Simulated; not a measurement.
# CH5ClOSi: the cost of one run

Method: PBE0-D4, def2-SVP first, then def2-TZVP; program: unnamed code, Gaussian basis.

114 further runs of the same task are left out: 114 set aside as unsound or not needed.

**1. Where the work starts**

The guess: 9 atoms, charge 0, spin multiplicity 1.

Atoms are counted from 1 here; the program's logs count them from 0.

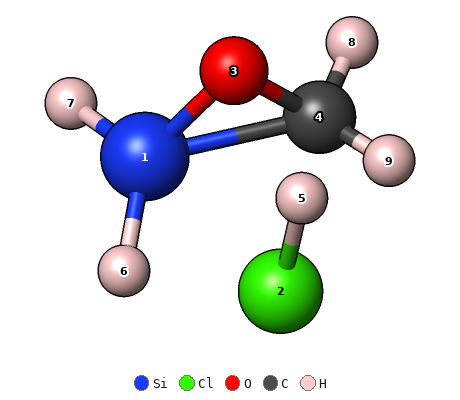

Start geometry, drawn with silicon blue, chlorine green, oxygen red, carbon dark grey, hydrogen pink; atoms are numbered from 1 in the order of the file.

Geometry (Å):

```
Si   -1.20220   -0.24700   -0.08070
Cl    1.42950   -1.91560    0.78900
O    -0.79880    1.24700   -0.49940
C     0.56480    0.77020   -0.16740
H     0.97220   -0.47810    0.27830
H    -1.69210   -0.43640    1.26390
H    -1.37240   -1.19990   -1.15160
H     1.16290    0.86190   -1.06780
H     0.93610    1.39780    0.63560
```

Distances that are to change: Cl2–H5 1.59 Å, Si1–C4 2.04 Å, Si1–Cl2 3.24 Å, C4–H5 1.39 Å.

**2. Constrained relaxation of the guess**

The input, hold/in.yaml:

```yaml
crystal:
  periodic: [false, false, false]
  atoms:
    - {symbol: Si, position_ang: [-1.202200, -0.247000, -0.080700]}
    - {symbol: Cl, position_ang: [1.429500, -1.915600, 0.789000]}
    - {symbol: O, position_ang: [-0.798800, 1.247000, -0.499400]}
    - {symbol: C, position_ang: [0.564800, 0.770200, -0.167400]}
    - {symbol: H, position_ang: [0.972200, -0.478100, 0.278300]}
    - {symbol: H, position_ang: [-1.692100, -0.436400, 1.263900]}
    - {symbol: H, position_ang: [-1.372400, -1.199900, -1.151600]}
    - {symbol: H, position_ang: [1.162900, 0.861900, -1.067800]}
    - {symbol: H, position_ang: [0.936100, 1.397800, 0.635600]}
basis:
  gaussian: {orbitals: def2-SVP}
hamiltonian: {xc: pbe0, dispersion: d4}
relax: {f_tol: 0.04, max_steps: 150, escape_saddle: false, constraints: [{distance: [1, 4]}, {distance: [0, 3]}, {distance: [0, 1]}, {distance: [3, 4]}]}
```

The run is started by

```
$ dft run in.yaml --threads 4 --pin off --events-out ev --progress --plain --max-ram 9574MiB
```

**Question.** How long does this run take on 4 threads of Arm Neoverse V2, shared host?

About 8 s.
